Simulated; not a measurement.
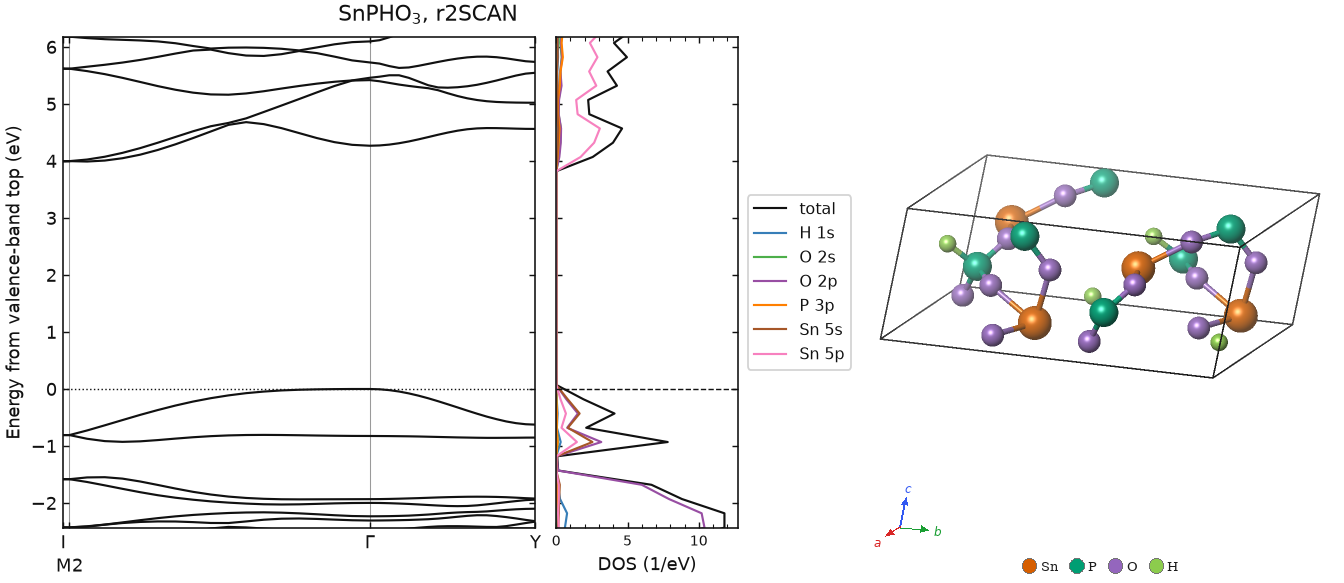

Band structure and density of states, beside the structure. Energies are counted from the top of the valence band. The partial curves are projected on Löwdin-orthogonalised atomic shells.

Calculation on SnPHO$_{3}$, space group Cc, 12 atoms in the cell, a database entry, rescaled.

Level of theory: DFT with r2SCAN, PAW plane waves, no spin polarisation, 5×4×6 k mesh, Gaussian smearing of 0.098 eV.

### What does the band structure say about the gap?

The material is gapped. The gap along this path is 3.99 eV and indirect, from the valence-band top at Γ to the conduction-band bottom between M2 and Γ; the smallest direct gap is 4.27 eV, at Γ.

### What is the character of the states on either side of the gap?

By projected weight, the top eV of the valence band is O 2p (40 %), Sn 5s (35 %) and Sn 5p (20 %); the bottom eV of the conduction band is Sn 5p (70 %).

### How many bands meet at the valence-band top?

The top valence level at Γ is a single band, not degenerate (spin aside).

### What are the direct gaps at I, Y and M2?

The direct gaps are 4.80 eV at I, 5.19 eV at Y and 4.80 eV at M2.

### How much do the top valence band and the lowest conduction band disperse along the path?

The top valence band spans 0.8 eV and the lowest conduction band 0.7 eV.

The atoms aren't at rest in this cell (largest force 1.0 eV/Å), so the relaxed material can differ.

Run time: the run behind this (12 atoms in its input) took 3.7 min of wall time on one thread (processor not recorded). The program was a development build.
